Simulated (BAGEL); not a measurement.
# CHClGeNO (SMILES O=C=[N][GeH][Cl]) at UHF/def2-SVP (density fitting with cc-pvqz-jkfit)

What is the vertical ionisation energy of CHClGeNO at UHF/def2-SVP (density fitting with cc-pvqz-jkfit)? 

The calculation is run with BAGEL 1.2.2.

7 further runs of the same task are left out: 5 that didn't finish, 2 set aside as unsound or not needed.

## (1) The structure to begin with

The species is CHClGeNO (6 atoms), meant as a doublet with charge 0. As SMILES, `O=C=[N][GeH][Cl]`. The shape is that of a PBE0-D4/def2-TZVP optimisation. This is one conformer, not always the lowest.

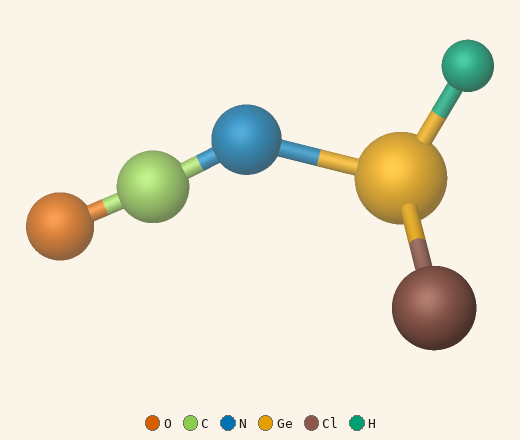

The structure, seen from a chosen angle (oxygen orange, carbon green, nitrogen blue, germanium amber, chlorine brown, hydrogen teal).

## (2) A single-point energy at UHF/def2-SVP (density fitting with cc-pvqz-jkfit)

Input file hf.json:

```json
{ "bagel" : [

{
  "title" : "molecule",
  "basis" : "svp",
  "df_basis" : "cc-pvqz-jkfit",
  "angstrom" : true,
  "geometry" : [
    { "atom" : "O", "xyz" : [       0.024100,      -1.617100,      -2.245100 ] },
    { "atom" : "C", "xyz" : [      -0.242900,      -1.020000,      -1.284700 ] },
    { "atom" : "N", "xyz" : [      -0.575200,      -0.454300,      -0.273000 ] },
    { "atom" : "Ge", "xyz" : [      -0.153300,       1.067300,       0.651100 ] },
    { "atom" : "Cl", "xyz" : [       1.946900,       0.976200,       1.132800 ] },
    { "atom" : "H", "xyz" : [      -0.957700,       0.983900,       1.972700 ] }
  ]
},

{
  "title" : "uhf",
  "nopen" : 1
},

{
  "title" : "print",
  "file" : "orbitals.molden",
  "orbitals" : true
}

]}
```

Command:

```sh
BAGEL_NUM_THREADS=1 BAGEL hf.json > hf.out
```

Log:

```text
* using 1 threads per process

  ===============================================================
  ===============================================================

  *** Geometry ***

  { "atom" : "O", "xyz" : [      0.045542,     -3.055876,     -4.242624 ] },
  { "atom" : "C", "xyz" : [     -0.459014,     -1.927521,     -2.427731 ] },
  { "atom" : "N", "xyz" : [     -1.086970,     -0.858503,     -0.515895 ] },
  { "atom" : "Ge", "xyz" : [     -0.289695,      2.016905,      1.230401 ] },
  { "atom" : "Cl", "xyz" : [      3.679108,      1.844751,      2.140682 ] },
  { "atom" : "H", "xyz" : [     -1.809791,      1.859302,      3.727863 ] },

  Number of auxiliary basis functions:      735

  Since a DF basis is specified, we compute 2- and 3-index integrals:
    o Being stored without compression. Storage requirement is 0.055 GB

  Number of basis functions:       97
  Number of electrons      :       71

    * METHOD: MOLECULE                             0.91

  *** Open-shell HF ***

  === Nuclear Repulsion ===
   387.0203447489

      * DIIS with orbital gradients will be used.

  === UHF iteration (svp) ===
      0      -2701.95815106          0.02753191           0.52
      1      -2702.07701101          0.01902246           0.50
      2      -2702.11023856          0.01305304           0.49
      3      -2702.13649169          0.00114599           0.55
      4      -2702.13706459          0.00062205           0.47
      5      -2702.13727810          0.00019972           0.47
      6      -2702.13731843          0.00008642           0.49
      7      -2702.13733178          0.00004141           0.50
      8      -2702.13733832          0.00001508           0.48
      9      -2702.13733922          0.00000785           0.54
     10      -2702.13733961          0.00000424           0.55
     11      -2702.13733972          0.00000267           0.47
     12      -2702.13733976          0.00000115           0.49
     13      -2702.13733977          0.00000060           0.48
     14      -2702.13733977          0.00000034           0.50
     15      -2702.13733977          0.00000014           0.51
     16      -2702.13733978          0.00000008           0.55
     17      -2702.13733978          0.00000005           0.48
     18      -2702.13733978          0.00000004           0.50
     19      -2702.13733978          0.00000002           0.57
     20      -2702.13733978          0.00000002           0.49
     21      -2702.13733978          0.00000001           0.59
     22      -2702.13733978          0.00000001           0.57
    * SCF iteration converged.

    * S^2 (UHF) is 0.7564

    * Permanent dipole moment:
           (    0.595064,    -0.843257,    -0.390008) a.u.

    * METHOD: UHF                                 12.30

    * METHOD: PRINT                                0.02

  ===============================================================
```

Wall time 14 s (1 thread of Intel Xeon Platinum 8259CL at 2.50GHz (Skylake/Cascade Lake), shared host); peak memory 0.22 GiB.

## (3) The singlet cation, same level

Input file hf.json:

```json
{ "bagel": [

{
  "title": "molecule",
  "basis": "svp",
  "df_basis": "cc-pvqz-jkfit",
  "angstrom": true,
  "geometry": [
    { "atom": "O", "xyz": [       0.024100,      -1.617100,      -2.245100 ] },
    { "atom": "C", "xyz": [      -0.242900,      -1.020000,      -1.284700 ] },
    { "atom": "N", "xyz": [      -0.575200,      -0.454300,      -0.273000 ] },
    { "atom": "Ge", "xyz": [      -0.153300,       1.067300,       0.651100 ] },
    { "atom": "Cl", "xyz": [       1.946900,       0.976200,       1.132800 ] },
    { "atom": "H", "xyz": [      -0.957700,       0.983900,       1.972700 ] }
  ]
},

{ "title": "hf", "charge": 1 },

{ "title": "print", "file": "orbitals.molden", "orbitals": true }

]}
```

Command:

```sh
BAGEL_NUM_THREADS=1 BAGEL hf.json > hf.out
```

Log:

```text
* using 1 threads per process

  ===============================================================
  ===============================================================

  *** Geometry ***

  { "atom" : "O", "xyz" : [      0.045542,     -3.055876,     -4.242624 ] },
  { "atom" : "C", "xyz" : [     -0.459014,     -1.927521,     -2.427731 ] },
  { "atom" : "N", "xyz" : [     -1.086970,     -0.858503,     -0.515895 ] },
  { "atom" : "Ge", "xyz" : [     -0.289695,      2.016905,      1.230401 ] },
  { "atom" : "Cl", "xyz" : [      3.679108,      1.844751,      2.140682 ] },
  { "atom" : "H", "xyz" : [     -1.809791,      1.859302,      3.727863 ] },

  Number of auxiliary basis functions:      735

  Since a DF basis is specified, we compute 2- and 3-index integrals:
    o Being stored without compression. Storage requirement is 0.055 GB

  Number of basis functions:       97
  Number of electrons      :       71

    * METHOD: MOLECULE                             0.88

  *** RHF ***

  === Nuclear Repulsion ===
   387.0203447489

      * DIIS with orbital gradients will be used.

  === RHF iteration (svp) ===
      0      -2701.58104840          0.01570837           0.25
      1      -2701.70647674          0.01209842           0.23
      2      -2701.79979519          0.00171353           0.23
      3      -2701.80194249          0.00101249           0.23
      4      -2701.80272884          0.00018428           0.24
      5      -2701.80278270          0.00007507           0.29
      6      -2701.80279373          0.00003319           0.24
      7      -2701.80279756          0.00001269           0.23
      8      -2701.80279791          0.00000741           0.23
      9      -2701.80279800          0.00000359           0.25
     10      -2701.80279803          0.00000207           0.23
     11      -2701.80279804          0.00000077           0.23
     12      -2701.80279804          0.00000040           0.23
     13      -2701.80279804          0.00000019           0.23
     14      -2701.80279804          0.00000010           0.23
     15      -2701.80279804          0.00000006           0.23
     16      -2701.80279804          0.00000003           0.23
     17      -2701.80279804          0.00000002           0.25
     18      -2701.80279804          0.00000001           0.23
    * SCF iteration converged.

    * Permanent dipole moment:
           (    0.979495,    -1.575107,    -0.572782) a.u.

    * METHOD: HF                                   5.11

    * METHOD: PRINT                                0.02

  ===============================================================
```

Run time: 6.3 s. Hardware: 1 thread of Intel Xeon Platinum 8259CL at 2.50GHz (Skylake/Cascade Lake), shared host; peak memory 0.22 GiB.

## (4) Results

At UHF/def2-SVP (density fitting with cc-pvqz-jkfit):

| quantity | value |
| --- | --- |
| doublet CHClGeNO: total energy | -2702.13734 Eh |
| doublet CHClGeNO: dipole moment | 2.80 D |
| doublet CHClGeNO: ⟨S²⟩ | 0.756 |
| singlet cation: total energy | -2701.80280 Eh |
| singlet cation: HOMO energy | -17.87 eV |
| singlet cation: LUMO energy | -8.15 eV |
| singlet cation: HOMO–LUMO gap | 9.71 eV |
| vertical ionisation energy (to the singlet cation) | 9.103 eV |

In words: The vertical ionisation energy comes to 9.10 eV (210 kcal/mol). Only the singlet of the ionised species was computed; a triplet could lie lower.
